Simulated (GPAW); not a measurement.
# Eigenchannels: one Pd atom in an Ag chain

The transmission of one Pd atom in an Ag chain is taken apart here into eigenchannels, independent ways through the junction (LDA in GPAW, DZP basis). They are numbered by size at each energy, so that one number can stand for different waves at different energies. The atoms stand where they were built, without relaxation. Both spins are treated alike.

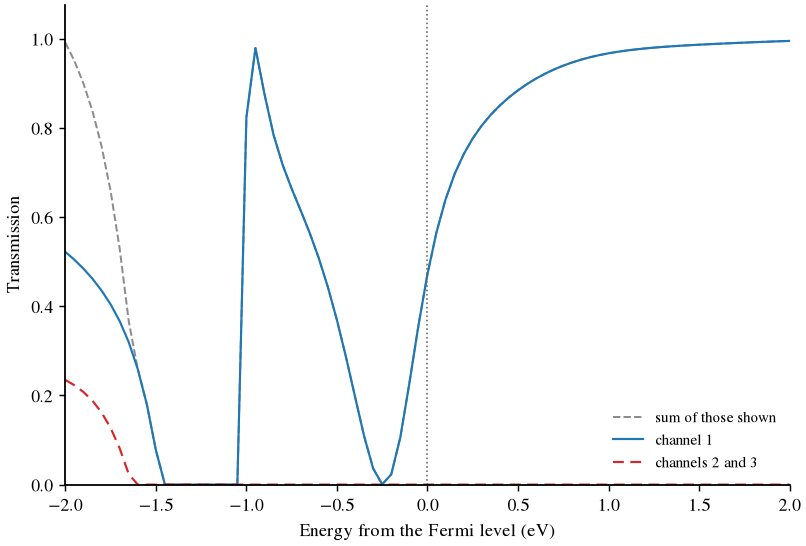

At the Fermi level channel 1, channel 2 and channel 3 pass 0.47, 0.00 and 0.00 of an electron wave for each spin; at low temperature practically all the current takes one of them. In this window channel 2 passes more than a tenth only up to −1.75 eV. The leads are straight, evenly spaced chains, which a free chain of such atoms needn't be.

Unless a measurement is named, the values are calculated.

Cost of the run (GPAW, transmission, LDA, LCAO, Ag12Pd, 13 atoms, k-mesh 1×1×3, basis dzp, transverse mesh 1×1): 78 s of wall time on 1 thread of Arm Neoverse V2, shared host.
